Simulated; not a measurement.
# CmBi: what the fields show

```yaml
crystal:
  lattice:
    - [3.26401, 3.22443, 0.01039]
    - [-3.27737, 3.21701, -6.47319]
    - [-3.26681, 3.24800, 6.48341]
  atoms:
    - { symbol: Bi, position: [0.98750, 0.02737, 0.00759] }
    - { symbol: Bi, position: [0.48680, 0.49491, 0.99357] }
    - { symbol: Bi, position: [0.50505, 0.98795, 0.49685] }
    - { symbol: Bi, position: [0.00557, 0.49270, 0.51179] }
    - { symbol: Cm, position: [0.99723, 0.73525, 0.24926] }
    - { symbol: Cm, position: [0.52035, 0.23487, 0.25463] }
    - { symbol: Cm, position: [0.46631, 0.74511, 0.76309] }
    - { symbol: Cm, position: [0.02575, 0.25283, 0.76351] }
```

Space group P1; a generated structure, not necessarily the stable one; not relaxed (largest force 1.3 eV/Å); the SCF solution may not be the lowest one; no Hubbard U on the f states and no spin–orbit coupling; spin-polarised.

All numbers below come from DFT, PAW plane waves, PBE.

The density is the valence pseudo-density of a PAW calculation; it isn't the true density close to the nuclei.

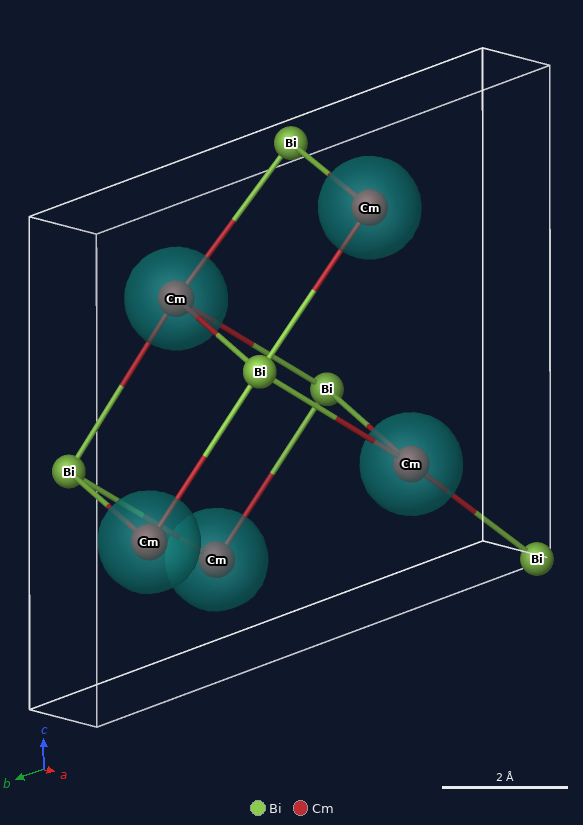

Figure 1. Isosurface of the spin density (up minus down) at +0.6 e/Å³ (teal), seen at an oblique angle. Sticks mark near contacts.

Q: Where is the spin, and how is it ordered?

A: The spin density sits on Cm: +6.7 μB (×4) in one cell of 8 atoms, with smaller moments on Bi (up to −0.07 μB): parallel moments (a ferromagnetic arrangement) in this solution. The cell of the calculation (8 atoms) carries 27.8 μB of net spin moment.

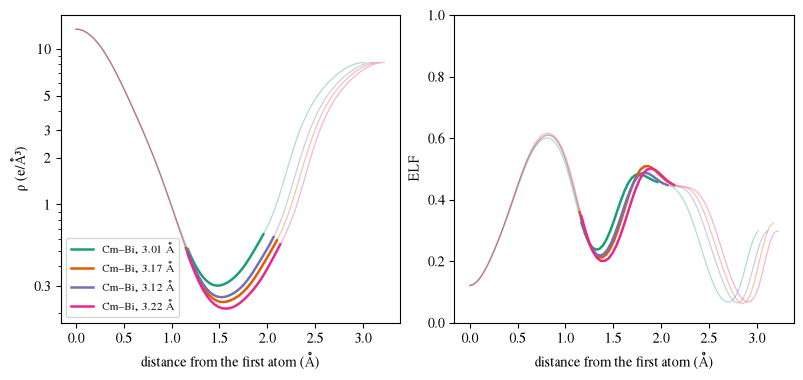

Figure 2. Valence electron density and ELF along straight lines between neighbouring atoms. Thin, pale parts lie inside the atomic spheres.

Q: What can be read from the curves?

A: Cm–Bi (3.01 Å): the density is about 0.3 e/Å³ at the midpoint; the ELF is about 0.35 at the midpoint: no shared electron pair shows on this line.
Cm–Bi (3.17 Å): ρ is about 0.24 e/Å³ halfway; the ELF is about 0.35 at the midpoint (no shared electron pair shows on this line).
Cm–Bi (3.12 Å): ρ at the midpoint is about 0.26 e/Å³; the ELF is about 0.30 at the midpoint; no shared electron pair shows on this line.
Cm–Bi (3.22 Å): the density is about 0.22 e/Å³ at the midpoint; the ELF is about 0.30 at the midpoint (no localised pair shows between them).

Cost: the run behind this (8 atoms in its input) took 3.6 min (wall time) on one thread (processor not recorded). The command was `dft run input.yaml --threads 1 --pin off --max-ram 2560MiB --backend cpu --events-out ev --progress --plain --runs-dir out`. The program was a development build.
